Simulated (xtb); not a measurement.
**C₈H₁₀O: frequency calculation (part 1 of 2)**

- system: C₈H₁₀O (2,3-Dimethylphenol), SMILES Cc1cccc(O)c1C
- method: GFN2-xTB (xtb 6.7.1)

The geometry was optimised with GFN2-xTB.

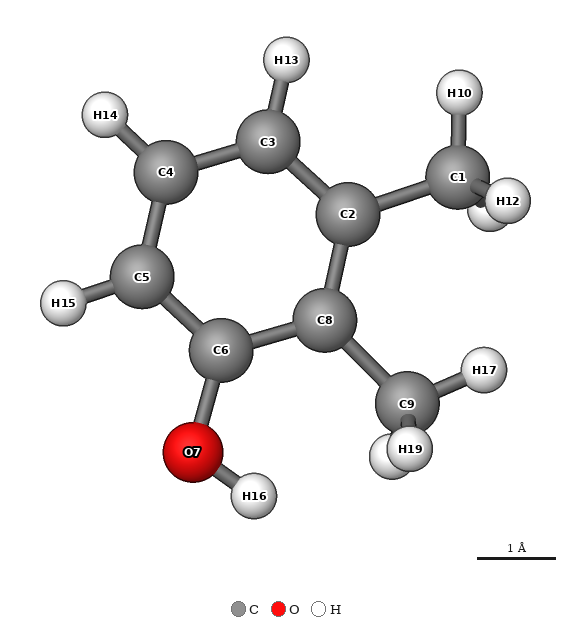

The structure as given in the input (ball-and-stick view, seen on its broad side; atoms are numbered from 1 in the order of the input).

## Input (struc.tmol)
```
$coord
      3.848238280188     -1.688054552606      0.748388237136  c
      1.662146407437     -0.271893794811     -0.379570389392  c
      2.022951816412      1.066372452126     -2.609012579442  c
      0.066064825317      2.397212075394     -3.715636198023  c
     -2.291009467190      2.408266973223     -2.602493024312  c
     -2.680330843385      1.078787952765     -0.372880758911  c
     -5.048082088497      1.156909230757      0.642166731670  o
     -0.714259783325     -0.274312644251      0.763921785880  c
     -1.244516933895     -1.682253093403      3.182638944572  c
      5.521420688193     -1.454200944683     -0.419727069541  h
      3.433726854751     -3.700499491765      0.879346257572  h
      4.281817042222     -0.991010174276      2.636564786339  h
      3.865302507093      1.063254404021     -3.487716330132  h
      0.378209786583      3.427623039369     -5.448401670737  h
     -3.857705808072      3.426092361208     -3.415207538730  h
     -5.091980426372      0.173231193844      2.175018077661  h
      0.427701713787     -2.647581889646      3.865321404355  h
     -2.713741201269     -3.103346036383      2.894493505089  h
     -1.865972267239     -0.384540369100      4.662785828947  h
$end
```

## File detailed.inp
```
$symmetry
   desy=0.05
$end
```

Run on 1 thread of AMD EPYC (Zen 5), 16 GiB of memory available, shared host.

Command:
```bash
xtb struc.tmol -I detailed.inp --hess | tee struc.out
```

## Output
```
* xtb version 6.7.1
   ID    Z sym.   atoms
    1    6 c      1-6, 8, 9
    2    8 o      7
    3    1 h      10-19

           -------------------------------------------------
          |                Calculation Setup                |
           -------------------------------------------------

          program call               : xtb struc.tmol -I detailed.inp --hess
          coordinate file            : struc.tmol
          omp threads                :                     1

           -------------------------------------------------
          |                 G F N 2 - x T B                 |
           -------------------------------------------------

      * Hamiltonian:
        H0-scaling (s, p, d)           1.850000    2.230000    2.230000
        zeta-weighting                 0.500000
      * Dispersion:
        s8                             2.700000
        a1                             0.520000
        a2                             5.000000
        s9                             5.000000
      * Repulsion:
        kExp                           1.500000    1.000000
        rExp                           1.000000
      * Coulomb:
        alpha                          2.000000
        third order                    shell-resolved
        anisotropic                    true
        a3                             3.000000
        a5                             4.000000
        cn-shift                       1.200000
        cn-exp                         4.000000
        max-rad                        5.000000

          ...................................................
          :                      SETUP                      :
          :.................................................:
          :  # basis functions                  46          :
          :  # atomic orbitals                  46          :
          :  # shells                           28          :
          :  # electrons                        48          :
          :  max. iterations                   250          :
          :  Hamiltonian                  GFN2-xTB          :
          :  restarted?                      false          :
          :  GBSA solvation                  false          :
          :  PC potential                    false          :
          :  electronic temp.          300.0000000     K    :
          :  accuracy                    1.0000000          :
          :  -> integral cutoff          0.2500000E+02      :
          :  -> integral neglect         0.1000000E-07      :
          :  -> SCF convergence          0.1000000E-05 Eh   :
          :  -> wf. convergence          0.1000000E-03 e    :
          :  Broyden damping             0.4000000          :
          :  net charge                          0          :
          :  unpaired electrons                  0          :
          ...................................................

 iter      E             dE          RMSdq      gap      omega  full diag
   1    -26.6895622 -0.266896E+02  0.345E+00    4.26       0.0  T
   2    -26.7073120 -0.177498E-01  0.203E+00    4.27       1.0  T
   3    -26.7044198  0.289216E-02  0.894E-01    4.29       1.0  T
   4    -26.7101453 -0.572553E-02  0.255E-01    4.32       1.0  T
   5    -26.7104922 -0.346864E-03  0.659E-02    4.33       1.0  T
   6    -26.7104993 -0.711651E-05  0.346E-02    4.31       1.0  T
   7    -26.7105057 -0.644351E-05  0.123E-02    4.32       1.9  T
   8    -26.7105063 -0.584826E-06  0.403E-03    4.32       5.7  T
   9    -26.7105064 -0.113886E-06  0.172E-03    4.32      13.3  T
  10    -26.7105065 -0.269072E-07  0.775E-04    4.32      29.6  T
  11    -26.7105065 -0.205839E-08  0.175E-04    4.32     131.0  T

   *** convergence criteria satisfied after 11 iterations ***

         #    Occupation            Energy/Eh            Energy/eV
      -------------------------------------------------------------
         1        2.0000           -0.7019722             -19.1016
       ...           ...                  ...                  ...
        18        2.0000           -0.4681096             -12.7379
        19        2.0000           -0.4524642             -12.3122
        20        2.0000           -0.4432197             -12.0606
        21        2.0000           -0.4265833             -11.6079
        22        2.0000           -0.4156951             -11.3116
        23        2.0000           -0.3862714             -10.5110
        24        2.0000           -0.3725030             -10.1363 (HOMO)
        25                         -0.2137818              -5.8173 (LUMO)
        26                         -0.2047243              -5.5708
        27                         -0.0835649              -2.2739
        28                          0.0674344               1.8350
        29                          0.0988115               2.6888
       ...                                ...                  ...
        46                          0.6599280              17.9576
      -------------------------------------------------------------
                  HL-Gap            0.1587212 Eh            4.3190 eV
             Fermi-level           -0.2931424 Eh           -7.9768 eV

 SCC (total)                   0 d,  0 h,  0 min,  0.006 sec
 SCC setup                      ...        0 min,  0.000 sec (  1.012%)
 Dispersion                     ...        0 min,  0.000 sec (  1.066%)
 classical contributions        ...        0 min,  0.000 sec (  0.362%)
 integral evaluation            ...        0 min,  0.001 sec ( 13.725%)
 iterations                     ...        0 min,  0.003 sec ( 49.528%)
 molecular gradient             ...        0 min,  0.002 sec ( 33.121%)
 printout                       ...        0 min,  0.000 sec (  1.071%)

         :::::::::::::::::::::::::::::::::::::::::::::::::::::
         ::                     SUMMARY                     ::
         :::::::::::::::::::::::::::::::::::::::::::::::::::::
         :: total energy             -26.291878648296 Eh    ::
         :: gradient norm              0.000035811348 Eh/a0 ::
         :: HOMO-LUMO gap              4.319023728066 eV    ::
         ::.................................................::
         :: SCC energy               -26.710438599808 Eh    ::
         :: -> isotropic ES            0.023787061651 Eh    ::
         :: -> anisotropic ES          0.005015929083 Eh    ::
         :: -> anisotropic XC          0.011070565473 Eh    ::
         :: -> dispersion             -0.014921423853 Eh    ::
         :: repulsion energy           0.418559951512 Eh    ::
         :: add. restraining           0.000000000000 Eh    ::
         :: total charge               0.000000000000 e     ::
         :::::::::::::::::::::::::::::::::::::::::::::::::::::

           -------------------------------------------------
          |                Numerical Hessian                |
           -------------------------------------------------
step length          :   0.00500
SCC accuracy         :   0.30000
Hessian scale factor :   1.00000
frozen atoms in %    :   0.00000    0
RMS gradient         :   0.00003
estimated CPU  time      0.01 min

writing file <hessian>.

 projected vibrational frequencies (cm⁻¹)
eigval :       -0.00    -0.00    -0.00     0.00     0.00     0.00
eigval :       75.47   146.84   188.27   214.30   277.67   320.19
eigval :      339.62   384.49   455.41   472.31   482.09   513.30
eigval :      539.36   663.11   702.89   798.46   804.46   882.55
eigval :      919.34   921.61  1009.05  1025.58  1033.53  1079.85
eigval :     1110.94  1144.70  1189.96  1206.24  1251.27  1302.08
eigval :     1336.29  1401.33  1403.66  1456.32  1474.98  1485.41
eigval :     1493.64  1508.54  1509.39  1594.07  1601.15  2970.47
eigval :     2980.66  3002.54  3011.52  3047.10  3076.62  3088.59
eigval :     3089.95  3111.13  3528.01
           -------------------------------------------------
          |                Property Printout                |
           -------------------------------------------------

    * Orbital Energies and Occupations

         #    Occupation            Energy/Eh            Energy/eV
      -------------------------------------------------------------
         1        2.0000           -0.7019715             -19.1016
       ...           ...                  ...                  ...
        12        2.0000           -0.5050748             -13.7438
        13        2.0000           -0.4923381             -13.3972
        14        2.0000           -0.4917340             -13.3808
        15        2.0000           -0.4836477             -13.1607
        16        2.0000           -0.4782318             -13.0133
        17        2.0000           -0.4691316             -12.7657
        18        2.0000           -0.4681092             -12.7379
        19        2.0000           -0.4524645             -12.3122
        20        2.0000           -0.4432205             -12.0606
        21        2.0000           -0.4265841             -11.6079
        22        2.0000           -0.4156956             -11.3117
        23        2.0000           -0.3862719             -10.5110
        24        2.0000           -0.3725035             -10.1363 (HOMO)
        25                         -0.2137825              -5.8173 (LUMO)
        26                         -0.2047247              -5.5708
        27                         -0.0835655              -2.2739
        28                          0.0674351               1.8350
        29                          0.0988115               2.6888
        30                          0.1128821               3.0717
        31                          0.1405300               3.8240
        32                          0.1466309               3.9900
        33                          0.1568065               4.2669
        34                          0.1951525               5.3104
        35                          0.2085024               5.6736
       ...                                ...                  ...
        46                          0.6599273              17.9575
      -------------------------------------------------------------
                  HL-Gap            0.1587210 Eh            4.3190 eV
             Fermi-level           -0.2931430 Eh           -7.9768 eV

     #   Z          covCN         q      C6AA      α(0)
     1   6 c        3.758    -0.107    22.594     6.777
     2   6 c        2.968     0.007    27.857     8.657
     3   6 c        2.925    -0.054    29.342     8.883
     4   6 c        2.918    -0.036    28.907     8.817
     5   6 c        2.918    -0.060    29.499     8.906
     6   6 c        2.851     0.134    25.065     8.205
     7   8 o        1.660    -0.402    20.886     6.170
     8   6 c        2.967    -0.033    28.826     8.807
     9   6 c        3.756    -0.106    22.580     6.775
    10   1 h        0.925     0.041     2.430     2.438
    11   1 h        0.925     0.043     2.406     2.426
    12   1 h        0.925     0.043     2.406     2.426
    13   1 h        0.926     0.029     2.597     2.520
    14   1 h        0.926     0.033     2.547     2.496
    15   1 h        0.926     0.046     2.369     2.407
    16   1 h        0.805     0.302     0.716     1.329
    17   1 h        0.925     0.050     2.316     2.380
    18   1 h        0.924     0.035     2.518     2.481
    19   1 h        0.924     0.035     2.518     2.481

 Mol. C6AA /au·bohr⁶  :       3696.000203
 Mol. C8AA /au·bohr⁸  :      86765.744355
 Mol. α(0) /au        :         95.381730

Wiberg/Mayer (AO) data.
largest (>0.10) Wiberg bond orders for each atom

 ---------------------------------------------------------------------------
     #   Z sym  total        # sym  WBO       # sym  WBO       # sym  WBO
```
